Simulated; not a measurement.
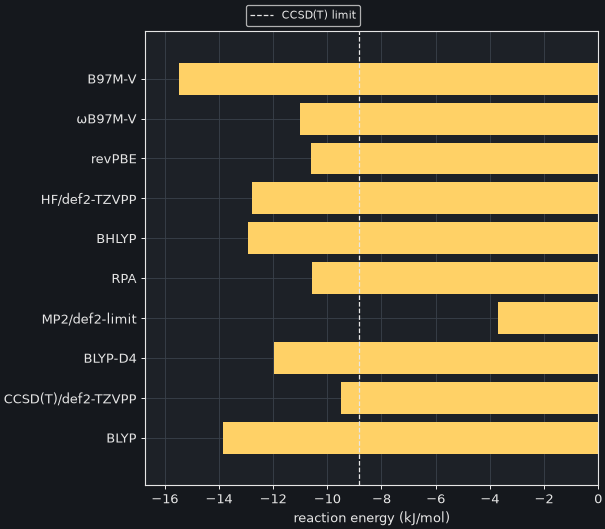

Electronic reaction energy of ZrH₃O₃I ([OH][Zr]([OH])([OH])[I]) + HBr (Br) → ZrH₃O₃Br ([OH][Zr]([OH])([OH])[Br]) + HI (I) (SMILES in brackets) at several levels (functionals in def2-TZVPP unless a basis is named), isolated molecules at PBE0-D4 triple-zeta geometries, minima by their frequencies, no zero-point or thermal terms. The line is frozen-core CCSD(T) at the basis limit (MP2 extrapolated from triple and quadruple zeta, plus CCSD(T) less MP2 in a smaller set). RPA holds a correlation term that converges slowly with the basis, so part of the distance to the limit is basis error. No dispersion term is added to revPBE, BHLYP and BLYP. The distance of CCSD(T)/def2-TZVPP to the limit includes basis error. Core potentials past Kr.

What do zero-point energy and temperature add?

Answer. Zero-point change −1.7 kJ/mol; at 298.15 K and 1 bar the CCSD(T) limit plus thermal terms gives an enthalpy of reaction of −10.7 and a free energy of −10.9 kJ/mol (harmonic PBE0-D4 modes, ideal gas).

What range do the values span, the line included?

Answer. From −15.5 kJ/mol (B97M-V) to −3.7 kJ/mol (MP2/def2-limit).

Caveats: no scalar relativity up to krypton; outer-core shells are correlated without core-valence functions, which makes the correlated values less sure; spin-orbit coupling is left out, and with I it can shift these values.
